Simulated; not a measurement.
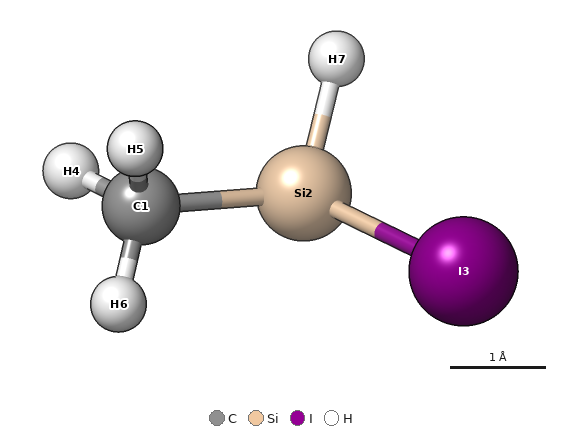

The structure (ball-and-stick view, seen at a tilt; atoms are numbered from 1 in the order of the input). Bond lengths as drawn: C–H 1.09 Å, C–Si 1.87 Å, H–Si 1.49 Å and I–Si 2.45 Å.

**Single-point calculation, with input and output: CH4ISi**

The run: single-point calculation of CH4ISi, multiplicity 2, SMILES C[SiH]I. Method and program: B2PLYP/def2-SVP, UKS, core potentials def2-SVP.

The geometry comes from this level: PBE0-D4/def2-TZVP.

Log
```
Functional definition: B2PLYP
  name "B2PLYP"
  parameter a = 0.53
  parameter c = 0.27
  exchange = (1 - a)*b88_x + a*exact_x
  correlation = (1 - c)*lyp_c + c*(mp2_os + mp2_ss)
1814 factors; integrals over basis functions are off by at most 3.9e-9 eV
mean field evaluation 1: about -17059.0197 eV, gradient 2.2e1 eV
mean field evaluation 2: about -17059.0673 eV, gradient 2.2e1 eV
mean field evaluation 4: about -17061.6400 eV, gradient 1.2e0 eV
mean field evaluation 8: about -17061.6606 eV, gradient 6.7e-2 eV
mean field evaluation 16: about -17061.6607 eV, gradient 1.9e-4 eV
mean field -17061.66067272 eV, -627.0044649136 hartree, gradient 4.6e-8 eV, S^2 0.752596; 0 other end points of the search recorded, 0 dependent functions left out
10 core orbitals not correlated: weight in the atoms' cores, before any rotation towards them, 1.000 or more for the frozen orbitals, at most 0.000 for the correlated occupied ones
reference -17061.66069589 eV, -627.0044657648 hartree; 15, 14 occupied and 53, 54 virtual orbitals, 1814 factors
second order -11.56393740 eV of doubles, -0.00000000 eV of singles
Total energy: -17064.78295898 eV, -627.1192068174 hartree
```

This output came from the following input.

Input
```yaml
crystal:
  periodic: [false, false, false]
  atoms:
    - {symbol: C, position_ang: [-0.678200, 0.449200, -0.331100]}
    - {symbol: Si, position_ang: [1.037300, -0.273900, -0.145700]}
    - {symbol: I, position_ang: [0.913700, -2.560700, 0.711600]}
    - {symbol: H, position_ang: [-0.606100, 1.469800, -0.716100]}
    - {symbol: H, position_ang: [-1.183200, 0.476100, 0.638400]}
    - {symbol: H, position_ang: [-1.279100, -0.144600, -1.021100]}
    - {symbol: H, position_ang: [1.856700, 0.516200, 0.818300]}
basis:
  gaussian: {orbitals: def2-SVP}
output: {orbitals: {seedname: orbitals}}
hamiltonian: {xc: {name: B2PLYP}}
accuracy: high
magnetization: {spin_polarized: true, initial_magnetization: 1}
correlation: {frozen_orbitals: {C: 1, H: 0, I: 4, Si: 5}}
```

Run as:
```bash
dft run in.yaml --threads 1 --pin off --max-ram 2610MiB --events-out events.jsonl --progress --plain --runs-dir runs
```

Summary

| quantity | value |
| --- | --- |
| outcome | converged |
| total energy | −627.119207 hartree |
| SCF energy | −627.004466 hartree |
| basis functions | 78 |
| ⟨S²⟩ | 0.753 |
| SCF solution under orbital rotations | stable |
| HOMO (either spin) | −6.96 eV |
| LUMO (either spin) | −1.38 eV |
| hardware | 1 thread of Arm Neoverse V2, 24 GiB of memory available, shared host |
| wall time | 13 s |
| peak memory | 0.38 GiB |
